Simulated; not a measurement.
# Calculations on C₄H₅Cl

Part 1: Relaxation

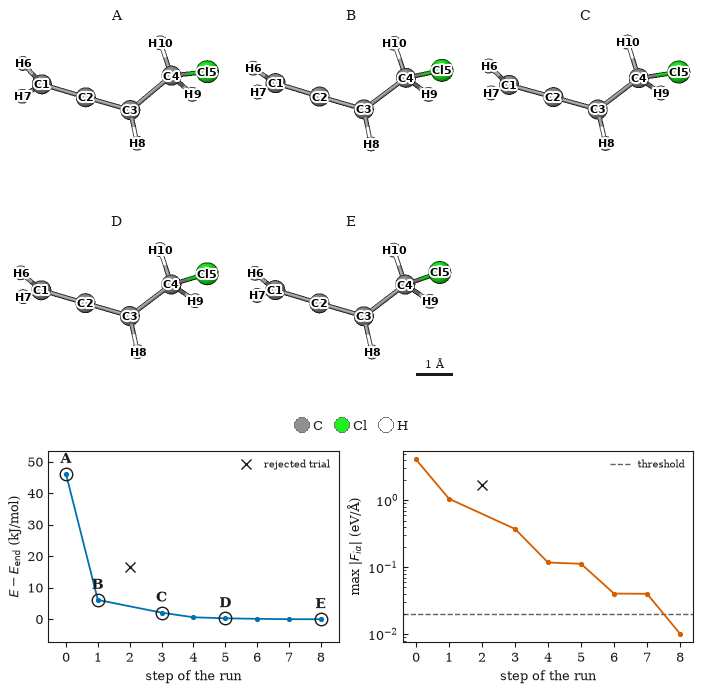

Frames of a relaxation of C$_{4}$H$_{5}$Cl, marked on the history of the run. The picture is a ball-and-stick view, seen at a tilt.

The run was meant to prepare an end point of a later path (hydrogen shift) calculation, from a guessed geometry; whether the relaxed structure still is that end point isn't judged here.

All numbers below come from UKS B3LYP-D4/def2-SVP.

The input:
```yaml
crystal:
  periodic: [false, false, false]
  atoms:
    - { symbol: C, position_ang: [0.1636, 1.0293, 1.8521] }
    - { symbol: C, position_ang: [-0.1889, 0.2818, 0.8548] }
    - { symbol: C, position_ang: [-0.5186, -0.51, -0.1425] }
    - { symbol: C, position_ang: [0.2058, -0.4552, -1.4901] }
    - { symbol: Cl, position_ang: [0.8295, -2.0584, -1.9023] }
    - { symbol: H, position_ang: [0.992, 0.904, 2.4487] }
    - { symbol: H, position_ang: [-0.4851, 1.9275, 2.0838] }
    - { symbol: H, position_ang: [-1.2268, -1.2343, 0.0238] }
    - { symbol: H, position_ang: [-0.6221, -0.2153, -2.1976] }
    - { symbol: H, position_ang: [0.9336, 0.2795, -1.5278] }
magnetization:
  spin_polarized: true
basis:
  gaussian: { orbitals: def2-SVP }
hamiltonian:
  xc: b3lyp
  dispersion: d4
relax:
  f_tol: 0.02
  max_steps: 50
output:
  orbitals: {}
```

Launched with:
```bash
dft run input.yaml --threads 2 --pin off --max-ram 3072MiB --backend cpu --events-out ev --progress --plain --runs-dir out
```

**What happens along the run?**

Over 7 accepted moves (8 points after the start) the energy falls by 46.1 kJ/mol. Largest force component: 4.1 eV/Å at the start, 0.01 eV/Å at the end. The line search rejected the trial step at point 2 of the run, counted from 0. The largest move after the best rigid fit is that of H7, 0.20 Å. By element the largest moves are H 0.20 Å, Cl 0.15 Å, C 0.09 Å. Among the contacts that change: C1–H6 1.029 → 1.096 Å, C4–Cl5 1.769 → 1.821 Å, C1–H7 1.132 → 1.096 Å, C3–C4 1.531 → 1.497 Å. Bond angles that change, for instance: C3–C4–H9 102.4° → 111.5°, Cl5–C4–H10 112.8° → 107.2°, C2–C1–H6 126.5° → 121.2°. Cost: 75 s on 2 threads of Intel(R) Xeon(R) Platinum 8259CL CPU @ 2.50GHz (Skylake/Cascade Lake), with other jobs on the host, peak memory 0.3 GiB. From step 0 to 1: H6 moves most (0.20 Å), energy −40.0 kJ/mol. From step 1 to 3: Cl5 moves most (0.10 Å), energy −4.05 kJ/mol. From step 3 to 5: Cl5 moves most (0.17 Å), energy −1.80 kJ/mol. From step 5 to 8: Cl and H atoms move most (0.06 Å), energy −0.29 kJ/mol.

Part 2: Relaxation

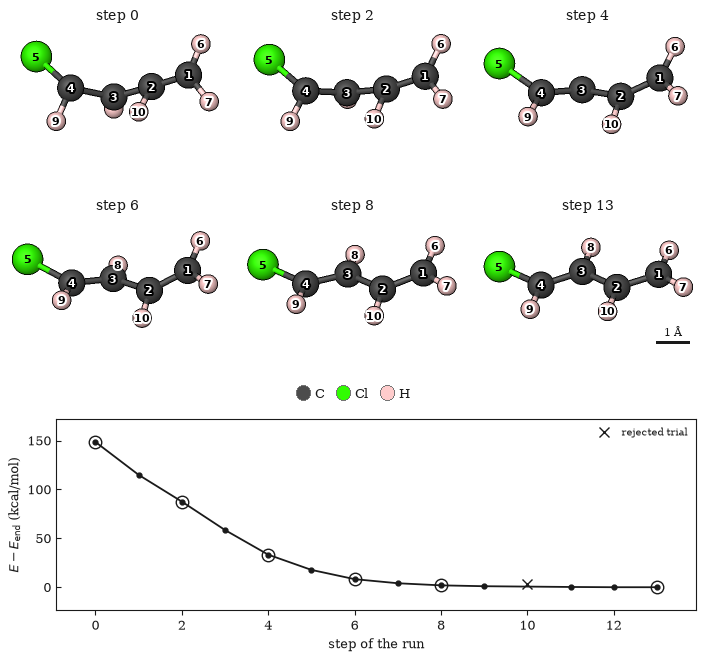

Frames of a relaxation of C₄H₅Cl, marked on the history of the run. Style: ball-and-stick. Shown at a tilt.

The run was meant to prepare an end point of a later path (hydrogen shift) calculation, from a guessed geometry; whether the relaxed structure still is that end point isn't judged here.

Level of theory: UKS B3LYP-D4/def2-SVP.

Input file:
```yaml
crystal:
  periodic: [false, false, false]
  atoms:
    - { symbol: C, position_ang: [0.1636, 1.0293, 1.8521] }
    - { symbol: C, position_ang: [-0.1889, 0.2818, 0.8548] }
    - { symbol: C, position_ang: [-0.5186, -0.51, -0.1425] }
    - { symbol: C, position_ang: [0.2058, -0.4552, -1.4901] }
    - { symbol: Cl, position_ang: [0.8295, -2.0584, -1.9023] }
    - { symbol: H, position_ang: [0.992, 0.904, 2.4487] }
    - { symbol: H, position_ang: [-0.4851, 1.9275, 2.0838] }
    - { symbol: H, position_ang: [-1.2268, -1.2343, 0.0238] }
    - { symbol: H, position_ang: [-0.6221, -0.2153, -2.1976] }
    - { symbol: H, position_ang: [-0.57525, 0.96341, 0.09701] }
magnetization:
  spin_polarized: true
basis:
  gaussian: { orbitals: def2-SVP }
hamiltonian:
  xc: b3lyp
  dispersion: d4
relax:
  f_tol: 0.02
  max_steps: 50
```

Command:
```bash
dft run input.yaml --threads 2 --pin off --max-ram 3072MiB --backend cpu --events-out ev --progress --plain --runs-dir out
```

Q: What happens along the run?

A: H8 moves most after the best rigid fit: 1.63 Å. Largest moves by element: H 1.63 Å, Cl 0.79 Å, C 0.60 Å. Among the contacts that change: C3–H10 1.494 → 2.178 Å, C3–C4 1.531 → 1.343 Å, C2–C3 1.315 → 1.455 Å, C3–H8 1.027 → 1.095 Å. Bond angles that change, for instance: C1–C2–C3 178.0° → 124.2°, C3–C2–H10 76.1° → 116.5°, C3–C4–H9 102.4° → 123.1°. The energy falls by 148.6 kcal/mol in 12 accepted moves (13 points after the start). The largest force component goes from 3.5 to 0.015 eV/Å. The line search rejected the trial step at point 10 of the run, counted from 0. From step 0 to 2: H8 moves most (0.39 Å), energy −61.0 kcal/mol. From step 2 to 4: H8 moves most (0.39 Å), energy −54.3 kcal/mol. From step 4 to 6: H8 moves most (0.39 Å), energy −25.1 kcal/mol. From step 6 to 8: H8 moves most (0.40 Å), energy −6.34 kcal/mol. From step 8 to 13: H8 moves most (0.31 Å), energy −1.92 kcal/mol.

| step | E − E(0), kcal/mol | largest force component, eV/Å | note |
| --- | --- | --- | --- |
| 0 | 0.00 | 3.5194 |  |
| 1 | -33.65 | 2.7882 |  |
| 2 | -61.00 | 2.5869 |  |
| 3 | -90.09 | 2.2271 |  |
| 4 | -115.28 | 1.9373 |  |
| 5 | -130.86 | 1.5089 |  |
| 6 | -140.33 | 1.0355 |  |
| 7 | -144.53 | 0.7253 |  |
| 8 | -146.67 | 0.7224 |  |
| 9 | -147.56 | 0.6335 |  |
| 10 | -145.78 | 2.9814 | rejected |
| 11 | -148.33 | 0.1723 |  |
| 12 | -148.58 | 0.0173 |  |
| 13 | -148.59 | 0.0148 |  |

Part 3: Path

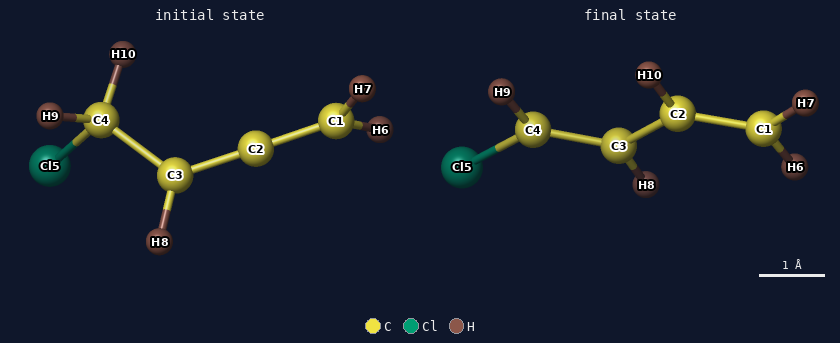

The two relaxed end points of a path for C$_{4}$H$_{5}$Cl. A ball-and-stick model, seen at a tilt.

Theory: UKS B3LYP-D4/def2-SVP.

Set-up: 5 movable images; climbing image; force threshold 0.03 eV/Å; iteration limit 48.

Start:
```xyz
10

C     0.1585    1.0623    1.8534
C    -0.1810    0.2691    0.8701
C    -0.5167   -0.5179   -0.1253
C     0.1154   -0.4490   -1.4806
Cl    0.9743   -2.0016   -1.8895
H     0.9458    0.7831    2.5629
H    -0.3344    2.0295    2.0042
H    -1.2985   -1.2741    0.0202
H    -0.6370   -0.3097   -2.2694
H     0.8565    0.3571   -1.5433
```

End:
```xyz
10

C     0.0345    1.0807    1.5690
C     0.0534    0.7321    0.2715
C    -0.0304   -0.6390   -0.2070
C    -0.0090   -0.9572   -1.5112
Cl   -0.1090   -2.5864   -2.0970
H    -0.0490    0.3283    2.3599
H     0.1023    2.1256    1.8803
H    -0.1171   -1.4375    0.5374
H     0.0686   -0.2111   -2.3063
H     0.1387    1.5133   -0.4936
```

Predict the minimum-energy path and its barrier.

Answer. The highest point, image 3, lies 64.1 kcal/mol above the start and 78.5 kcal/mol above the end; the end is at −14.4 kcal/mol relative to the start. A hydrogen atom shifts from one atom to another. Breaking: C4–H10 (1.10 → 1.48 at the top → 2.68 Å). Forming: C2–H10 (2.63 → 1.42 at the top → 1.10 Å). The band is converged. At the top, the vibrational analysis gives one imaginary mode (1652i cm⁻¹), as a transition state must have.

Energies of the converged images:

```json
{"image": "0", "path (Å)": "0.00", "E (kcal/mol)": "0.0"}
{"image": "1", "path (Å)": "0.60", "E (kcal/mol)": "3.0"}
{"image": "2", "path (Å)": "1.21", "E (kcal/mol)": "22.7"}
{"image": "3", "path (Å)": "1.81", "E (kcal/mol)": "64.1"}
{"image": "4", "path (Å)": "2.63", "E (kcal/mol)": "15.1"}
{"image": "5", "path (Å)": "3.45", "E (kcal/mol)": "-9.3"}
{"image": "6", "path (Å)": "4.27", "E (kcal/mol)": "-14.4"}
```

The geometry at the top of the path:

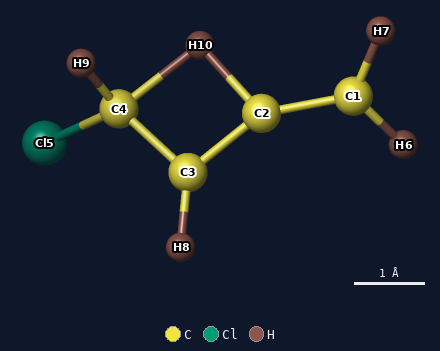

The run took 9.4 min on 2 threads of Intel(R) Xeon(R) Platinum 8259CL CPU @ 2.50GHz (Skylake/Cascade Lake), with other jobs on the host, peak memory 0.33 GiB.
